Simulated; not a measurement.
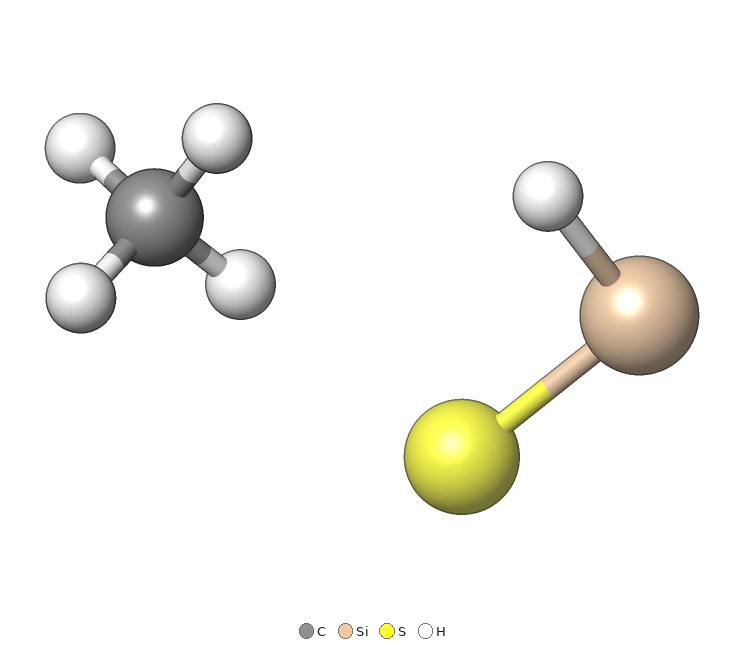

Ball-and-stick drawing of a structure.

Charge −1, singlet. The computed structure is the end point of a PBE0-D4/def2-TZVPD optimisation. No frequency run is at hand to confirm it as a minimum.

Q: What is the molecular formula?

A: CH₅SSi⁻, 8 atoms: 1 carbon, 5 hydrogen, 1 sulfur and 1 silicon. Judged by distances it falls into 2 fragments: CH4, HSSi.

Q: Count the bonded pairs by element.

A: 4 C–H, 1 S–Si, 1 Si–H. Sticks follow a distance rule.

The PBE0-D4/def2-TZVPD run behind this (8 atoms in its input) took 20 s on 2 threads of Arm Neoverse V2. The host was shared, so the time is rough. The program was a development build.
